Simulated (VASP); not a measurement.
# Mg: formation energy of Cr on the Mg site

Wanted: what Cr on the Mg site costs in Mg and how the lattice relaxes round it.

Method: PBEsol; plane waves and PAW (Mg), in the first sound run; inputs show where later runs differ, in VASP 6.6.1.

## Step 1: The host crystal

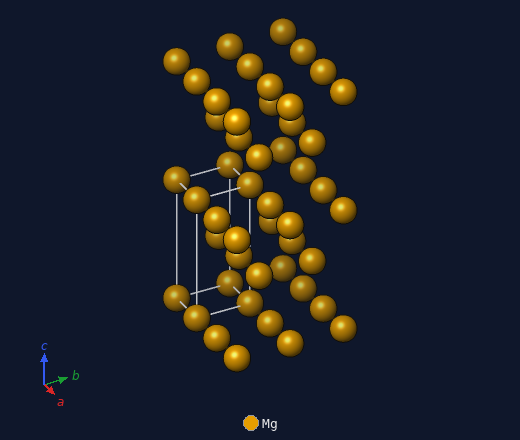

The starting structure, seen slightly off an axis (magnesium orange). 3×2×2 cells are drawn. Some periodic images of atoms are drawn too.

## Step 2: Relaxing the host crystal

First cell and atoms are relaxed at a raised cutoff, so that later runs start from this functional's own cell.

Input file INCAR:

```
SYSTEM = Mg
PREC = Accurate
ENCUT = 350
EDIFF = 1E-06
NELM = 120
ISMEAR = 1
SIGMA = 0.15
LREAL = .FALSE.
ALGO = Normal
GGA = PS
NBANDS = 8
LORBIT = 11
LWAVE = .FALSE.
LCHARG = .FALSE.
KPAR = 4
IBRION = 2
NSW = 40
ISIF = 3
EDIFFG = -0.02
POTIM = 0.4
```

Input file POSCAR:

```
Mg
1.0
    3.2100000000      0.0000000000      0.0000000000
   -1.6050000000      2.7799415461      0.0000000000
    0.0000000000      0.0000000000      5.2130400000
Mg
2
Direct
    0.0000000000      0.0000000000      0.0000000000
    0.3333333333      0.6666666667      0.5000000000
```

Input file KPOINTS:

```
Automatic mesh
0
Gamma
12 12 7
0 0 0
```

PAW data sets: Mg (PBE family, release 64).

Started as:

```console
mpirun -np 4 vasp_std
```

Output:

```text
[banner, memory and clock lines left out]
running    4 mpi-ranks, on    1 nodes
 distrk:  each k-point on    1 cores,    4 groups
 distr:  one band on    1 cores,    1 groups

 POSCAR found type information on POSCAR Mg
 POSCAR found :  1 types and       2 ions
|                                                                             |
|               ----> ADVICE to this user running VASP <----                  |
|                                                                             |
|     You enforced a specific xc type in the INCAR file but a different       |
|     [... a line on the potential file left out ...]
|     I HOPE YOU KNOW WHAT YOU ARE DOING!                                     |
|                                                                             |

 LDA part: xc-table for (Slater+PW92), standard interpolation
 POSCAR, INCAR and KPOINTS ok, starting setup
 FFT: planning ... GRIDC
 FFT: planning ... GRID_SOFT
 FFT: planning ... GRID
 WAVECAR not read
 entering main loop
       N       E                     dE             d eps       ncg     rms          rms(c)
DAV:   1    -0.162439836273E+01   -0.16244E+01   -0.11032E+03  1232   0.243E+02
DAV:   2    -0.344986020141E+01   -0.18255E+01   -0.17765E+01  1616   0.189E+01
DAV:   3    -0.346070178714E+01   -0.10842E-01   -0.10828E-01  1664   0.186E+00
DAV:   4    -0.346072738074E+01   -0.25594E-04   -0.25594E-04  1824   0.705E-02
DAV:   5    -0.346072740640E+01   -0.25662E-07   -0.25476E-07  1640   0.162E-03    0.973E-01
DAV:   6    -0.345027327071E+01    0.10454E-01   -0.63781E-04  1440   0.171E-01    0.620E-01
DAV:   7    -0.344057548851E+01    0.96978E-02   -0.26827E-03  1352   0.313E-01    0.322E-02
DAV:   8    -0.344058100674E+01   -0.55182E-05   -0.17170E-05  1912   0.268E-02    0.640E-03
DAV:   9    -0.344058036906E+01    0.63768E-06   -0.96437E-07  1384   0.451E-03
   1 F= -.34405804E+01 E0= -.34403874E+01  d E =-.344058E+01
 curvature:   0.00 expect dE= 0.000E+00 dE for cont linesearch  0.000E+00
 trial: gam= 0.00000 g(F)=  0.528E-47 g(S)=  0.844E-02 ort = 0.000E+00 (trialstep = 0.100E+01)
 search vector abs. value=  0.844E-02
 bond charge predicted
       N       E                     dE             d eps       ncg     rms          rms(c)
DAV:   1    -0.344676778317E+01   -0.61868E-02   -0.17382E-02  1672   0.626E-01    0.429E-02
DAV:   2    -0.344673739398E+01    0.30389E-04   -0.64264E-05  1336   0.478E-02    0.274E-02
DAV:   3    -0.344671292812E+01    0.24466E-04   -0.62333E-06  1696   0.117E-02    0.130E-03
DAV:   4    -0.344671267165E+01    0.25647E-06   -0.70925E-08   936   0.151E-03
   2 F= -.34467127E+01 E0= -.34466899E+01  d E =-.613230E-02
[...]
3 F= -.34481359E+01 E0= -.34482667E+01  d E =-.755552E-02
[...]
4 F= -.34481377E+01 E0= -.34482752E+01  d E =-.755729E-02
 curvature:  -0.85 expect dE=-0.173E-03 dE for cont linesearch -0.139E-06
 trial: gam= 0.02852 g(F)=  0.893E-47 g(S)=  0.204E-03 ort =-0.372E-04 (trialstep = 0.115E+01)
 search vector abs. value=  0.208E-03
 bond charge predicted
       N       E                     dE             d eps       ncg     rms          rms(c)
DAV:   1    -0.344832844078E+01   -0.19082E-03   -0.51302E-04  1600   0.928E-02    0.784E-03
DAV:   2    -0.344832739900E+01    0.10418E-05   -0.26421E-06  1296   0.988E-03    0.486E-03
DAV:   3    -0.344832662468E+01    0.77432E-06   -0.88004E-07  1112   0.291E-03
   5 F= -.34483266E+01 E0= -.34485606E+01  d E =-.188961E-03
 trial-energy change:   -0.000189  1 .order   -0.000189   -0.000233   -0.000145
 step:   3.0492(harm=  3.0492)  dis= 0.00000  next Energy=    -3.448446 (dE=-0.309E-03)
 reached required accuracy - stopping structural energy minimisation
```

Elapsed: 7.2 s, on 4 MPI ranks of Intel Xeon Platinum 8259CL at 2.50GHz (Skylake/Cascade Lake), shared host; peak memory 0.54 GiB.

Lines that name or quote the potential files are left out of all logs, and their timing lines are given in words.

From OUTCAR (step 2):

```text
ion  position               nearest neighbor table
   1  0.000  0.000  0.000-   2 3.20   2 3.20   2 3.20   2 3.20   2 3.20   2 3.20
   2  0.333  0.667  0.500-   1 3.20   1 3.20   1 3.20   1 3.20   1 3.20   1 3.20

  LATTYP: Found a hexagonal cell.
 ALAT       =     3.2100000000
 C/A-ratio  =     1.6240000000

 Subroutine GETGRP returns: Found 24 space group operations
 (whereof 12 operations were pure point group operations)

The static configuration has the point symmetry D_3h.
 The point group associated with its full space group is D_6h.

 Found     76 irreducible k-points:

   k-points           NKPTS =     76   k-points in BZ     NKDIM =     76   number of bands    NBANDS=      8

   dimension x,y,z NGX =    20 NGY =   20 NGZ =   32
   dimension x,y,z NGXF=    40 NGYF=   40 NGZF=   64

   ENCUT  =  350.0 eV  25.72 Ry    5.07 a.u.   4.90  4.90  7.95*2*pi/ulx,y,z

   NELECT =       4.0000    total number of electrons

 k-points in reciprocal lattice and weights: Automatic mesh
   0.00000000  0.00000000  0.00000000       0.001
   0.08333333  0.00000000  0.00000000       0.006
   0.16666667  0.00000000  0.00000000       0.006
   0.25000000  0.00000000  0.00000000       0.006
   0.33333333 -0.00000000  0.00000000       0.006
   0.41666667 -0.00000000  0.00000000       0.006
   0.50000000  0.00000000  0.00000000       0.003
   0.08333333  0.08333333  0.00000000       0.006
   0.16666667  0.08333333  0.00000000       0.012
[...]
0.33333333  0.25000000  0.42857143       0.024
   0.33333333  0.33333333  0.42857143       0.004

 average (electrostatic) potential at core
       1 -38.7726       2 -38.7726

 E-fermi :   2.6386

 k-point     1 :       0.0000    0.0000    0.0000
  band No.  band energies     occupation
      1      -4.3157      2.00000
      2       1.0501      2.00000
      3       1.5842      2.00000
      4      13.6547      0.00000
      5      13.6547      0.00000
      6      13.7924      0.00000
      7      13.7924      0.00000
      8      14.7193      0.00000

 k-point     2 :       0.0833    0.0000    0.0000
  band No.  band energies     occupation
      1      -4.1779      2.00000
      2       1.1755      2.00000
      3       1.7176      2.00000
      4      11.3849      0.00000
      5      12.4604      0.00000
      6      13.2952      0.00000
      7      15.1746      0.00000
      8      15.6850      0.00000

 k-point     3 :       0.1667    0.0000    0.0000
  band No.  band energies     occupation
      1      -3.7657      2.00000
      2       1.5519      2.00000
      3       2.1118      2.00001
      4       8.8488      0.00000
      5      11.4261      0.00000
      6      12.0661      0.00000
      7      13.6538      0.00000
      8      14.7312      0.00000

  Total        0.0385499      0.0385499     -0.0344146      0.0000000      0.0000000      0.0000000
  in kB        1.3769259      1.3769259     -1.2292213      0.0000000      0.0000000      0.0000000
  external PRESSURE =       0.5082102 kB  Pullay stress =       0.0000000 kB

  energy-cutoff  :      350.00
  volume of cell :       44.86
      direct lattice vectors                 reciprocal lattice vectors
     3.183580179 -0.000000000 -0.000000000     0.314111768  0.181352514 -0.000000000
    -1.591790089  2.757061310 -0.000000000    -0.000000000  0.362705028 -0.000000000
     0.000000000  0.000000000  5.110472236     0.000000000  0.000000000  0.195676633

 POSITION                                       TOTAL-FORCE (eV/Angst)
 -----------------------------------------------------------------------------------
      0.00000      0.00000     -0.00000         0.000000      0.000000     -0.000000
     -0.00000      1.83804      2.55524        -0.000000     -0.000000      0.000000
 -----------------------------------------------------------------------------------
    total drift:                                0.000000     -0.000000      0.000000

  FREE ENERGIE OF THE ION-ELECTRON SYSTEM (eV)
  ---------------------------------------------------
  free  energy   TOTEN  =        -3.4483266247 eV

  energy  without entropy=       -3.4490286480  energy(sigma->0) =       -3.44856063

 reached required accuracy - stopping structural energy minimisation

 total charge
# of ion       s       p       d       tot
------------------------------------------
    1        0.208   0.131   0.012   0.351
    2        0.208   0.131   0.012   0.351
--------------------------------------------------
tot          0.416   0.263   0.024   0.703

[... 3 further parts left out ...]
```

The PAW data sets were made with PBE, which is usual practice but a small mismatch for other functionals. The run keeps the 24 symmetry operations of its start, so it cannot find a distortion of lower symmetry.

Step by step:

```
step  energy less that of the first step (eV)  largest force (eV/Å)  pressure (GPa)  volume (Å³)
   1                                   0.0000                0.0000           -1.25        46.52
   2                                  -0.0061                0.0000           -0.53        45.55
   3                                  -0.0076                0.0000            0.04        44.86
   4                                  -0.0076                0.0000            0.07        44.83
   5                                  -0.0077                0.0000            0.05        44.86
```

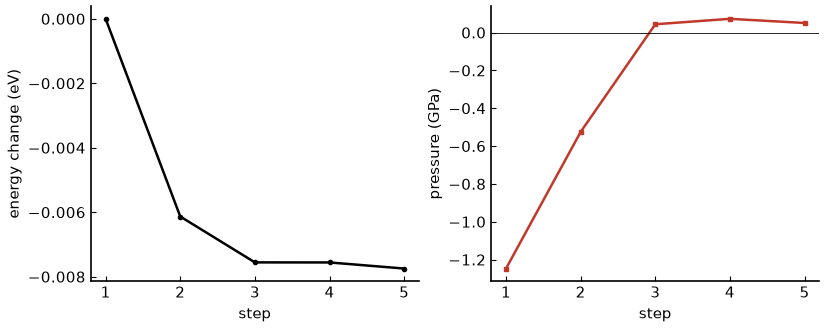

Energy and pressure along the relaxation.

```
conventional cell, symmetrised  before  after  change
                         a (Å)   3.210  3.184  -0.8 %
                         b (Å)   3.210  3.184  -0.8 %
                         c (Å)   5.213  5.110  -2.0 %
              volume (Å³/atom)   23.26  22.43  -3.6 %
```

Final coordinates:

```cif
data_structure
_symmetry_space_group_name_H-M 'P 1'
_symmetry_Int_Tables_number 1
_cell_length_a 3.1836
_cell_length_b 3.1836
_cell_length_c 5.1105
_cell_angle_alpha 90.000
_cell_angle_beta 90.000
_cell_angle_gamma 120.000
_cell_volume 44.86
loop_
_atom_site_label
_atom_site_type_symbol
_atom_site_fract_x
_atom_site_fract_y
_atom_site_fract_z
_atom_site_occupancy
Mg1 Mg 0.00000 0.00000 0.00000 1
Mg2 Mg 0.33333 0.66667 0.50000 1
```

Numbers from this step:

| Property | Result |
| --- | --- |
| electronic steps | 22 |
| electrons | 4 |
| free energy (TOTEN) | -3.448 eV |
| energy at zero smearing | -3.449 eV |
| Fermi energy | 2.639 eV |
| metallic | yes |

The run ended after 5 ionic steps, 0.008 eV below its first step, once forces and stress met EDIFFG = -0.02.

[end of part 1 of 4]

[Lines on the potential files, build, host, timing and source positions are cut from VASP's logs without a mark.]

[Logs are printed without paths, hosts, clocks, repeated set-up lines and the standing remarks that a program may print on its own settings, such as how far it seeks lower states.]

[Hosts, paths, dates, database ids (printed as entryN), source tags and the programs' standing remarks are cut or masked in the printed files.]

[Runs that stopped without an error message from VASP are left out.]

[In band tables of VASP the shares of atoms and orbitals are scaled to a sum of 1 inside the atoms' spheres.]
